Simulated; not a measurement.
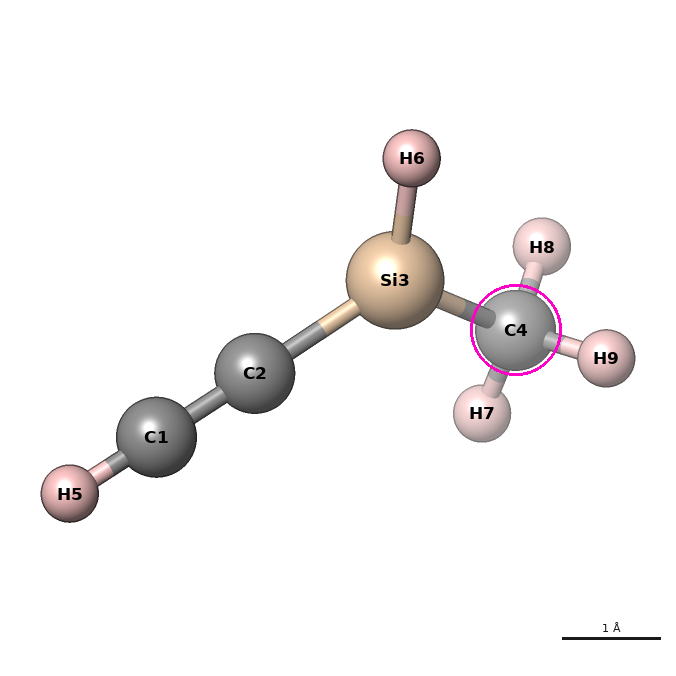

Orthographic view. Depth is shown by fading: the farther an atom, the more it takes the colour of the background. The species has charge +1 and is a spin singlet. Computed geometry: PBE-D4/def2-SVP optimisation. No frequency run is at hand to confirm it as a minimum.

> Which atoms are bonded to the circled atom?

The circled atom is C4; it is bonded to Si3, H7, H8, H9.

> What is the shortest path along bonds from the circled atom to C1?

C4–Si3–C2–C1, 3 bonds; through space the two are 4.28 Å apart.

> Of Si3 and C4, which is nearer the viewer?

Si3; the bond to C4 points away from the viewer, so it looks shorter than its 1.83 Å.

Time and hardware: the run behind this (9 atoms in its input) needed 9 s of wall time on 2 threads of Intel Xeon at 2.3 GHz. The host was shared with other jobs. The program was a development build.
